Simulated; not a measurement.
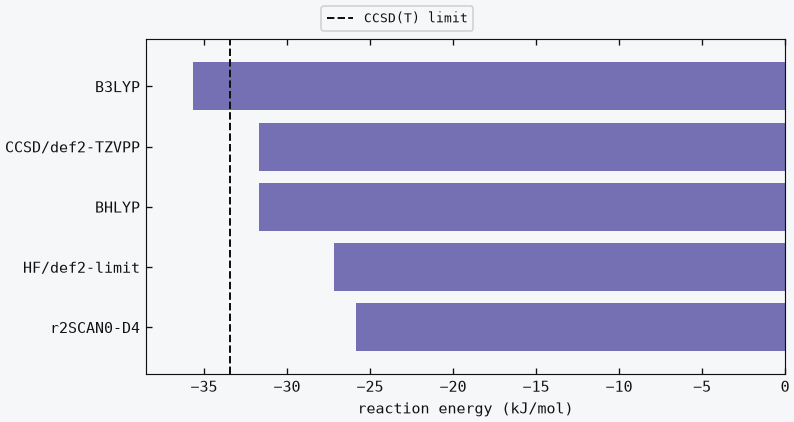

Electronic reaction energy of C₂H₈S₂Si (CSCS[SiH3]) + MgHBr ([MgH][Br]) → CH₃BrMg ([CH3][Mg][Br]) + CH₆S₂Si ([SiH3]SCS) (SMILES in brackets) at several levels (functionals in def2-TZVPP unless a basis is named), isolated molecules at PBE0-D4 triple-zeta geometries, minima by their frequencies, no zero-point or thermal terms. The line is frozen-core CCSD(T) at the basis limit (MP2 extrapolated from triple and quadruple zeta, plus CCSD(T) less MP2 in a smaller set). No dispersion term is added to B3LYP and BHLYP. The distance of CCSD/def2-TZVPP to the limit includes basis error.

### What do zero-point energy and temperature add?

Zero-point change −0.1 kJ/mol; at 298.15 K and 1 bar the CCSD(T) limit plus thermal terms gives an enthalpy of reaction of −32.8 and a free energy of −38.3 kJ/mol (harmonic PBE0-D4 modes, ideal gas).

### Which level comes closest to the line (CCSD(T) limit), and which misses most?

Closest CCSD/def2-TZVPP (−31.7 kJ/mol) and BHLYP (−31.7 kJ/mol), against −33.4 kJ/mol; farthest r2SCAN0-D4 (−25.8 kJ/mol).

Known limits of this run: no scalar relativity up to krypton; outer-core shells are correlated without core-valence functions, which makes the correlated values less sure; one conformer of each flexible molecule.
